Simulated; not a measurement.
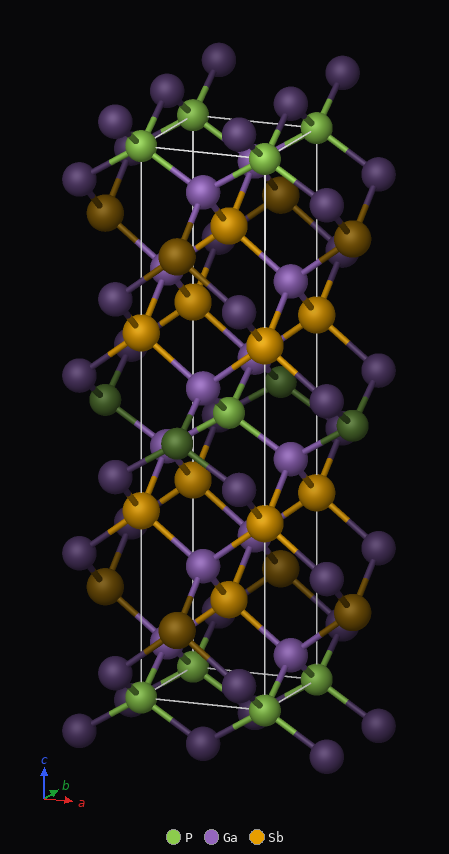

A ball-and-stick rendering, viewed slightly off an axis. One conventional unit cell is framed, with atoms on its boundary repeated. The first bonded neighbours in the surrounding cells are also shown, in fainter colours.

Ga$_{3}$Sb$_{2}$P, space group I-4m2 (No. 119), a = 4.175 Å, b = 4.175 Å, c = 17.734 Å, α = 90.00°, β = 90.00°, γ = 90.00°. Provenance: a structure type filled with these elements by a generator (whether the compound takes this form wasn't checked). Earlier steps of the study may have refined or changed the cell and positions. A calculation with the program used it as input.

This one geometry was computed with an electronic-structure code (DFT, plane waves, PAW) at four levels of theory: PBE with spin-orbit coupling, PBE, r2SCAN and HSE06. It was relaxed beforehand with r2SCAN.

Q: Which level gives the highest pressure at this volume, and what does that say about its equilibrium volume?

A: Highest: PBE with spin-orbit coupling (2.1 GPa) and PBE (2.1 GPa), which points to the largest equilibrium volume. Lowest, with the smallest volume: r2SCAN (0.0 GPa) and HSE06 (0.2 GPa). Levels within 0.5 GPa of each other can't be told apart.

Q: How does the band gap change with the level of theory?

A: PBE: a gap of 0.09 eV, direct; PBE with spin-orbit coupling: a gap of 0.10 eV, indirect, though the smallest direct gap is only 3 meV larger; r2SCAN: a gap of 0.46 eV, direct; HSE06: a gap of 0.80 eV, direct.

Q: Collect the results in a table.

A:
| level | cutoff (eV) | k-mesh of the run's cell | gap (eV) | pressure (GPa) |
| --- | --- | --- | --- | --- |
| PBE with spin-orbit coupling | 420 | 8×8×8 | 0.10 | 2.1 |
| PBE | 420 | 8×8×8 | 0.09 | 2.1 |
| r2SCAN | 500 | 8×8×8 | 0.46 | 0.0 |
| HSE06 | 420 | 6×6×6 | 0.80 | 0.2 |

Gaps are taken on the k-mesh, the band path or extra points of each run.

Timing: 4 timed runs behind this (inputs of 6 atoms) took 10 s to 3 min of wall time each, on 2 threads of AMD EPYC 7R13 (Zen 3), plus one NVIDIA H100 GPU for 2 of the runs. Of these: PBE band structure, 27 s on 2 threads; r2SCAN single point, 30 s on 2 threads; HSE06 single point, 3 min on one NVIDIA H100 GPU, with 2 threads. Each time covers all that its run computed. The hosts were shared, so the times are rough. The program was a development build.
